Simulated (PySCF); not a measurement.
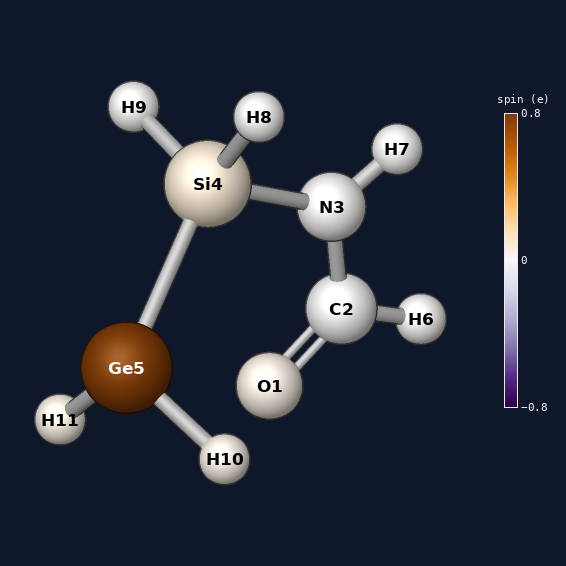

Atoms are coloured by their Mulliken spin populations. State: neutral, doublet. The geometry was computed by an optimisation with GFN2-xTB. No frequency run is at hand to confirm it as a minimum. Properties computed with UKS B3LYP, def2-TZVP-core on Ge, pcH-1 on C H N O Si, non-relativistic (PySCF 2.14.0).

List the Mulliken spin populations.

```csv
atom,value (e)
O1,0.05
C2,−0.01
N3,0.01
Si4,0.08
Ge5,0.78
H6,0.01
H7,0.00
H8,0.00
H9,0.00
H10,0.04
H11,0.04
```

Mulliken values depend strongly on the basis set. The geometry is semi-empirical. Around Ge, Si such bond lengths and angles can be off by a tenth of an ångström or more and by several degrees, and values that hang on the shape move with them.

Run time: the PySCF run behind this (11 atoms in its input) took 90 s of wall time on one thread of Arm Neoverse V2, with a peak memory of 1 GiB. The host was shared, so the time is rough.
